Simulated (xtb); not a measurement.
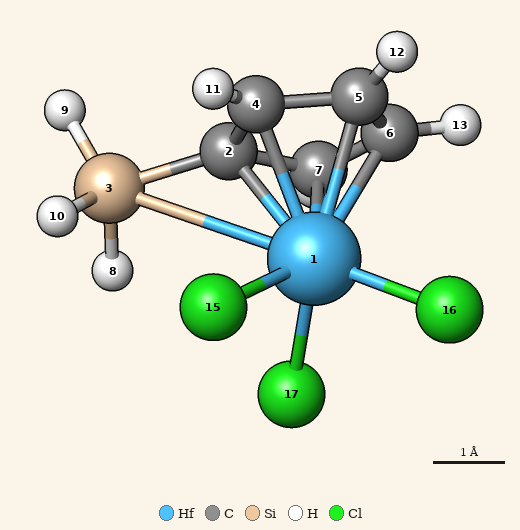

The structure as given in the input (ball-and-stick view, seen at a tilt; atoms are numbered from 1 in the order of the input). Sticks mark near contacts. Bond lengths as drawn: Cl–Hf 2.33 to 2.35 Å, C–C 1.36 to 1.52 Å, C–H 0.93 to 1.13 Å, C–Hf 2.22 to 2.40 Å, C–Si 1.83 Å, Hf–Si 3.44 Å and H–Si 1.46 to 1.51 Å.

## C5H7Cl3HfSi: geometry relaxation (part 1 of 4)

The run: geometry relaxation of C5H7Cl3HfSi (Hf(C5H4SiH3)Cl3). Method and program: GFN2-xTB (xtb 6.7.1).

## Log
```
* xtb version 6.7.1
   ID    Z sym.   atoms
    1   72 Hf     1
    2    6 C      2, 4-7
    3   14 Si     3
    4    1 H      8-14
    5   17 Cl     15-17

           -------------------------------------------------
          |                Calculation Setup                |
           -------------------------------------------------

          program call               : xtb struc.xyz -I input.inp --gfn 2 -o tight
          coordinate file            : struc.xyz
          omp threads                :                     1

molecular fragmentation (1/2 indicates fragments):
11111111121111112
# atoms in fragment 1/2:    15     2
 fragment masses (1/2) :      343.58       36.46
CMA distance (Bohr)    :   4.736
constraining FC (au)   :  0.0500

           -------------------------------------------------
          |                 G F N 2 - x T B                 |
           -------------------------------------------------

      * Hamiltonian:
        H0-scaling (s, p, d)           1.850000    2.230000    2.230000
        zeta-weighting                 0.500000
      * Dispersion:
        s8                             2.700000
        a1                             0.520000
        a2                             5.000000
        s9                             5.000000
      * Repulsion:
        kExp                           1.500000    1.000000
        rExp                           1.000000
      * Coulomb:
        alpha                          2.000000
        third order                    shell-resolved
        anisotropic                    true
        a3                             3.000000
        a5                             4.000000
        cn-shift                       1.200000
        cn-exp                         4.000000
        max-rad                        5.000000

          ...................................................
          :                      SETUP                      :
          :.................................................:
          :  # basis functions                  77          :
          :  # atomic orbitals                  72          :
          :  # shells                           32          :
          :  # electrons                        56          :
          :  max. iterations                   250          :
          :  Hamiltonian                  GFN2-xTB          :
          :  restarted?                      false          :
          :  GBSA solvation                  false          :
          :  PC potential                    false          :
          :  electronic temp.          300.0000000     K    :
          :  accuracy                    1.0000000          :
          :  -> integral cutoff          0.2500000E+02      :
          :  -> integral neglect         0.1000000E-07      :
          :  -> SCF convergence          0.1000000E-05 Eh   :
          :  -> wf. convergence          0.1000000E-03 e    :
          :  Broyden damping             0.4000000          :
          :  net charge                          0          :
          :  unpaired electrons                  0          :
          ...................................................

 iter      E             dE          RMSdq      gap      omega  full diag
   1    -17.5793332 -0.175793E+02  0.228E+01    0.16       0.0  T
   2      9.3567081  0.269360E+02  0.356E+01    0.04       1.0  T
   3    -27.7702654 -0.371270E+02  0.154E+01    2.48       1.0  T
   4    -30.2365930 -0.246633E+01  0.974E+00    2.98       1.0  T
   5    -31.2600971 -0.102350E+01  0.605E+00    1.94       1.0  T
   6    -31.3892420 -0.129145E+00  0.455E+00    1.82       1.0  T
   7    -31.4771719 -0.879299E-01  0.314E+00    1.69       1.0  T
   8    -31.5338658 -0.566939E-01  0.223E+00    1.85       1.0  T
   9    -31.5597050 -0.258392E-01  0.136E+00    2.05       1.0  T
  10    -31.5647387 -0.503369E-02  0.124E+00    2.25       1.0  T
  11    -31.5615762  0.316248E-02  0.136E+00    2.20       1.0  T
  12    -31.5663922 -0.481601E-02  0.120E+00    2.31       1.0  T
  13    -31.5729233 -0.653108E-02  0.712E-01    2.72       1.0  T
  14    -31.5801546 -0.723124E-02  0.528E-01    2.53       1.0  T
  15    -31.5813884 -0.123384E-02  0.154E-01    2.52       1.0  T
  16    -31.5813805  0.785817E-05  0.135E-01    2.53       1.0  T
  17    -31.5814690 -0.884248E-04  0.405E-02    2.56       1.0  T
  18    -31.5814897 -0.207519E-04  0.199E-02    2.57       1.2  T
  19    -31.5814881  0.156574E-05  0.199E-02    2.57       1.2  T
  20    -31.5814915 -0.336787E-05  0.117E-02    2.57       2.1  T
  21    -31.5814924 -0.931769E-06  0.436E-03    2.57       5.6  T
  22    -31.5814926 -0.172196E-06  0.440E-03    2.56       5.5  T
  23    -31.5814927 -0.892058E-07  0.235E-03    2.57      10.3  T
  24    -31.5814927 -0.439258E-07  0.101E-03    2.57      23.9  T
  25    -31.5814928 -0.125133E-07  0.493E-04    2.57      49.2  T
  26    -31.5814928 -0.702602E-09  0.196E-04    2.57     123.8  T

   *** convergence criteria satisfied after 26 iterations ***

         #    Occupation            Energy/Eh            Energy/eV
      -------------------------------------------------------------
         1        2.0000           -1.0811444             -29.4194
       ...           ...                  ...                  ...
        22        2.0000           -0.4341236             -11.8131
        23        2.0000           -0.4338899             -11.8067
        24        2.0000           -0.4294749             -11.6866
        25        2.0000           -0.4281395             -11.6503
        26        2.0000           -0.4272280             -11.6255
        27        2.0000           -0.4213917             -11.4667
        28        2.0000           -0.4152114             -11.2985 (HOMO)
        29                         -0.3209300              -8.7330 (LUMO)
        30                         -0.3188976              -8.6776
        31                         -0.3160410              -8.5999
        32                         -0.2913327              -7.9276
        33                         -0.2858206              -7.7776
       ...                                ...                  ...
        72                          1.5092574              41.0690
      -------------------------------------------------------------
                  HL-Gap            0.0942814 Eh            2.5655 eV
             Fermi-level           -0.3680707 Eh          -10.0157 eV

 SCC (total)                   0 d,  0 h,  0 min,  0.102 sec
 SCC setup                      ...        0 min,  0.000 sec (  0.335%)
 Dispersion                     ...        0 min,  0.000 sec (  0.239%)
 classical contributions        ...        0 min,  0.000 sec (  0.061%)
 integral evaluation            ...        0 min,  0.012 sec ( 12.067%)
 iterations                     ...        0 min,  0.067 sec ( 65.299%)
 molecular gradient             ...        0 min,  0.022 sec ( 21.596%)
 printout                       ...        0 min,  0.000 sec (  0.368%)

         :::::::::::::::::::::::::::::::::::::::::::::::::::::
         ::                     SUMMARY                     ::
         :::::::::::::::::::::::::::::::::::::::::::::::::::::
         :: total energy             -31.277134001119 Eh    ::
         :: gradient norm              0.321304100452 Eh/a0 ::
         :: HOMO-LUMO gap              2.565526657311 eV    ::
         ::.................................................::
         :: SCC energy               -31.581349631542 Eh    ::
         :: -> isotropic ES            0.027366061884 Eh    ::
         :: -> anisotropic ES         -0.004071032863 Eh    ::
         :: -> anisotropic XC          0.002686368178 Eh    ::
         :: -> dispersion             -0.019667273374 Eh    ::
         :: repulsion energy           0.304215630422 Eh    ::
         :: add. restraining           0.000000000000 Eh    ::
         :: total charge               0.000000000000 e     ::
         :::::::::::::::::::::::::::::::::::::::::::::::::::::

      -----------------------------------------------------------
     |                       L-ANC optimizer                     |
      -----------------------------------------------------------
          low memory version by Sebastian Ehlert

          ...................................................
          :                      SETUP                      :
          :.................................................:
          :   energy convergence        0.1000000E-05 Eh    :
          :   grad. convergence         0.8000000E-03 Eh/a0 :
          :   optimization log               true           :
          :   writing optlog all                1     steps :
          :   Hessian reset                    20     steps :
          :   maximium step len.        1.0000000     a0    :
          :   LBFGS images                     20           :
          ...................................................
 * calculating model hessian...
Using Lindh-Hessian (1995)
 Shifting diagonal of input Hessian by    1.0230467863730155E-002
 Lowest  eigenvalues of input Hessian
    0.010000    0.000000    0.000000    0.000000    0.000000    0.000000
    0.000000    0.010659    0.010740    0.011319    0.011424    0.012034
    0.012390    0.014416    0.016162    0.023918    0.025063    0.026971
 Highest eigenvalues
    0.975665    1.314327    1.463903    1.687431    1.814892    1.943728

........................................................................
.............................. CYCLE    1 ..............................
........................................................................

 iter      E             dE          RMSdq      gap      omega  full diag
   1    -31.5951602 -0.315952E+02  0.617E-01    2.67       0.0  T
   2    -31.5957869 -0.626663E-03  0.609E-01    2.49       1.0  T
   3    -31.5963890 -0.602109E-03  0.468E-01    2.53       1.0  T
   4    -31.5956150  0.774044E-03  0.340E-01    2.41       1.0  T
   5    -31.5963086 -0.693626E-03  0.119E-01    2.53       1.0  T
   6    -31.5964509 -0.142274E-03  0.875E-02    2.49       1.0  T
   7    -31.5964943 -0.434142E-04  0.254E-02    2.52       1.0  T
   8    -31.5964962 -0.195277E-05  0.132E-02    2.52       1.8  T
   9    -31.5964969 -0.652691E-06  0.660E-03    2.52       3.7  T
  10    -31.5964970 -0.918230E-07  0.454E-03    2.52       5.3  T
  11    -31.5964971 -0.111235E-06  0.178E-03    2.52      13.6  T
  12    -31.5964971 -0.184354E-07  0.116E-03    2.52      20.9  T
  13    -31.5964971 -0.622407E-08  0.682E-04    2.52      35.6  T
  14    -31.5964971 -0.197687E-08  0.505E-04    2.52      48.1  T
     SCC iter.                  ...        0 min,  0.034 sec
     gradient                   ...        0 min,  0.024 sec
 * total energy  :   -31.3202020 Eh     change       -0.4306802E-01 Eh
   gradient norm :     0.0924693 Eh/a0  converged?    E=F G=F D=F
   step length   :     0.3022892 a0

........................................................................
.............................. CYCLE    2 ..............................
........................................................................

 iter      E             dE          RMSdq      gap      omega  full diag
   1    -31.6011696 -0.316012E+02  0.450E-01    2.45       0.0  T
   2    -31.6013488 -0.179282E-03  0.332E-01    2.50       1.0  T
   3    -31.6013596 -0.107364E-04  0.203E-01    2.45       1.0  T
   4    -31.6015330 -0.173420E-03  0.475E-02    2.51       1.0  T
   5    -31.6015388 -0.583918E-05  0.479E-02    2.48       1.0  T
   6    -31.6015565 -0.176508E-04  0.158E-02    2.50       1.5  T
   7    -31.6015575 -0.100680E-05  0.993E-03    2.50       2.4  T
   8    -31.6015581 -0.618826E-06  0.395E-03    2.50       6.1  T
   9    -31.6015582 -0.386088E-07  0.271E-03    2.50       8.9  T
  10    -31.6015582 -0.361105E-07  0.165E-03    2.50      14.7  T
  11    -31.6015582 -0.168844E-07  0.112E-03    2.50      21.6  T
  12    -31.6015582 -0.756126E-08  0.552E-04    2.50      43.9  T
  13    -31.6015582 -0.221938E-08  0.296E-04    2.50      82.0  T
     SCC iter.                  ...        0 min,  0.037 sec
     gradient                   ...        0 min,  0.024 sec
 * total energy  :   -31.3257719 Eh     change       -0.5569868E-02 Eh
   gradient norm :     0.0167620 Eh/a0  converged?    E=F G=F D=F
   step length   :     0.2443680 a0

........................................................................
.............................. CYCLE    3 ..............................
........................................................................

 iter      E             dE          RMSdq      gap      omega  full diag
   1    -31.6032900 -0.316033E+02  0.138E-01    2.54       0.0  T
   2    -31.6033020 -0.120426E-04  0.124E-01    2.47       1.0  T
   3    -31.6033528 -0.507134E-04  0.752E-02    2.49       1.0  T
   4    -31.6033176  0.351567E-04  0.578E-02    2.45       1.0  T
   5    -31.6033578 -0.401503E-04  0.203E-02    2.47       1.2  T
   6    -31.6033598 -0.206888E-05  0.113E-02    2.47       2.2  T
   7    -31.6033606 -0.759500E-06  0.357E-03    2.47       6.8  T
   8    -31.6033606 -0.356330E-07  0.230E-03    2.47      10.5  T
   9    -31.6033606 -0.243632E-07  0.890E-04    2.47      27.2  T
  10    -31.6033606 -0.140631E-08  0.573E-04    2.47      42.3  T
     SCC iter.                  ...        0 min,  0.028 sec
     gradient                   ...        0 min,  0.025 sec
 * total energy  :   -31.3262151 Eh     change       -0.4432266E-03 Eh
   gradient norm :     0.0088176 Eh/a0  converged?    E=F G=F D=F
   step length   :     0.1011527 a0

........................................................................
.............................. CYCLE    4 ..............................
........................................................................

 iter      E             dE          RMSdq      gap      omega  full diag
   1    -31.6015518 -0.316016E+02  0.679E-02    2.46       0.0  T
   2    -31.6015540 -0.221397E-05  0.520E-02    2.48       1.0  T
   3    -31.6015510  0.296399E-05  0.250E-02    2.46       1.0  T
   4    -31.6015556 -0.459889E-05  0.122E-02    2.48       2.0  T
   5    -31.6015581 -0.244413E-05  0.438E-03    2.48       5.5  T
   6    -31.6015581 -0.559604E-07  0.255E-03    2.48       9.5  T
   7    -31.6015581 -0.107946E-07  0.151E-03    2.48      16.0  T
   8    -31.6015581 -0.525559E-08  0.929E-04    2.48      26.1  T
   9    -31.6015581 -0.178717E-08  0.358E-04    2.48      67.8  T
     SCC iter.                  ...        0 min,  0.025 sec
     gradient                   ...        0 min,  0.025 sec
 * total energy  :   -31.3263369 Eh     change       -0.1218073E-03 Eh
   gradient norm :     0.0050545 Eh/a0  converged?    E=F G=F D=F
   step length   :     0.0540755 a0

........................................................................
.............................. CYCLE    5 ..............................
........................................................................

 iter      E             dE          RMSdq      gap      omega  full diag
   1    -31.6014009 -0.316014E+02  0.431E-02    2.48       0.0  T
   2    -31.6014025 -0.162217E-05  0.270E-02    2.49       1.0  T
   3    -31.6014026 -0.566892E-07  0.184E-02    2.48       1.3  T
   4    -31.6014037 -0.114901E-05  0.107E-02    2.49       2.3  T
   5    -31.6014037  0.890696E-07  0.490E-03    2.48       4.9  T
   6    -31.6014041 -0.468375E-06  0.245E-03    2.48       9.9  T
   7    -31.6014041 -0.223738E-07  0.108E-03    2.48      22.4  T
   8    -31.6014041 -0.360573E-08  0.637E-04    2.48      38.0  T
   9    -31.6014042 -0.232584E-08  0.356E-04    2.48      68.2  T
     SCC iter.                  ...        0 min,  0.021 sec
     gradient                   ...        0 min,  0.022 sec
 * total energy  :   -31.3263815 Eh     change       -0.4457418E-04 Eh
   gradient norm :     0.0028218 Eh/a0  converged?    E=F G=F D=F
   step length   :     0.0445180 a0

........................................................................
.............................. CYCLE    6 ..............................
........................................................................
```

Run time: the xtb run behind this (17 atoms in its input) took 0.75 s (wall time) on one thread of Intel Xeon at 2.5 GHz (Skylake/Cascade Lake). Command: `xtb struc.xyz -I input.inp --gfn 2 -o tight | tee run.log`. The host was shared with other jobs, which can slow a run.
